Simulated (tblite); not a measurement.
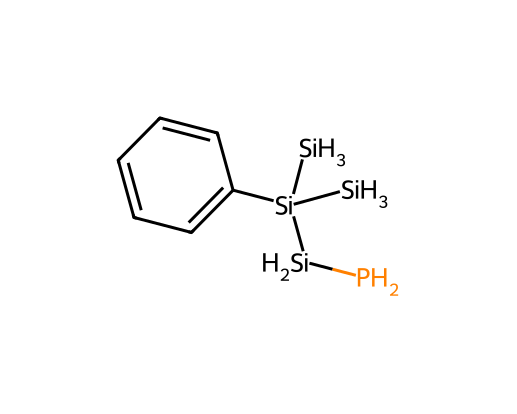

Figure made from data computed with tblite.

Q: Write the SMILES.

A: [SiH3][Si]([SiH3])([SiH2]P)c1ccccc1

Q: Give the formula, hydrogens included.

A: C6H15PSi4.

Q: An optimisation with GFN2-xTB gave a structure of which point group?

A: C1. Other conformers may differ.

Timing: the GFN2-xTB harmonic vibrations run behind this (26 atoms in its input) took 2.6 s on 2 threads of Intel Xeon 6975P-C, with a peak memory of 0.18 GiB. The host was shared with other jobs, which can slow a run.
